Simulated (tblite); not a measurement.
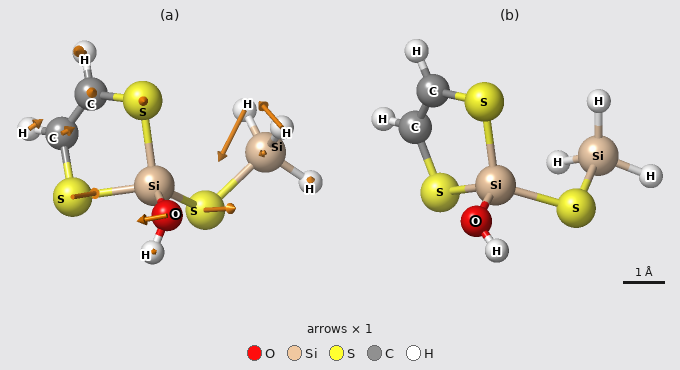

The structure of C2H6OS3Si2 before (left) and after (right) a relaxation, at one scale. The orange arrows give the displacements, at their true length.

Style: ball-and-stick. Shown from a free direction.

Theory: GFN2-xTB geometry optimisation, gas phase (tblite). 

> Describe what moved and what it gained.

The atom that moves furthest after the best rigid fit is an H atom (1.48 Å). Largest moves by element: H 1.48 Å, S 1.31 Å, O 0.83 Å, C 0.40 Å, Si 0.21 Å. Near-neighbour distances that change, for instance: O–Si 1.699 → 1.613 Å, C–H 1.145 → 1.076 Å, C–C 1.273 → 1.329 Å, H–Si 1.492 → 1.457 Å. Among the angles between lasting bonds that change: Si–O–H 109.4° → 123.2°, Si–S–Si 113.6° → 104.0°, S–Si–S 91.3° → 99.8°. Among other motions, torsion angles change about S–Si by about 75°, O–Si by about 75°, S–Si by about 35°. After 163 geometry steps the energy has fallen by 84.3 kJ/mol. The run took 3.3 s on 1 thread of Arm Neoverse N1, with other jobs on the host.
